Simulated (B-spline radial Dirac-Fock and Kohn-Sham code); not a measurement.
Californium (Z = 98). Level of theory: a Dirac–Hartree–Slater potential of the neutral atom, no hole, surface-current nucleus; calculated with a radial B-spline solver.

Predict the main features of the following plot. Total internal conversion coefficients against transition energy, at the marked points and joined by straight lines (also across edges). The total sums all shells and leaves out internal pair formation.

M1 goes from 1890 at 10.2 keV to 0.0104 at 1960 keV; M2 goes from 1.71 × 10⁶ at 10.2 keV to 0.0251 at 1960 keV; M3 goes from 2.02 × 10⁹ at 10.2 keV to 0.0396 at 1960 keV; M4 goes from 1.05 × 10¹² at 10.2 keV to 0.0585 at 1960 keV.

The result:

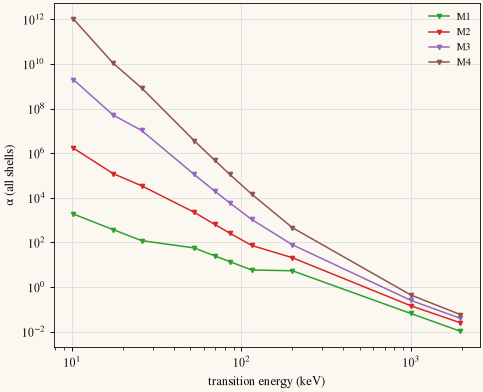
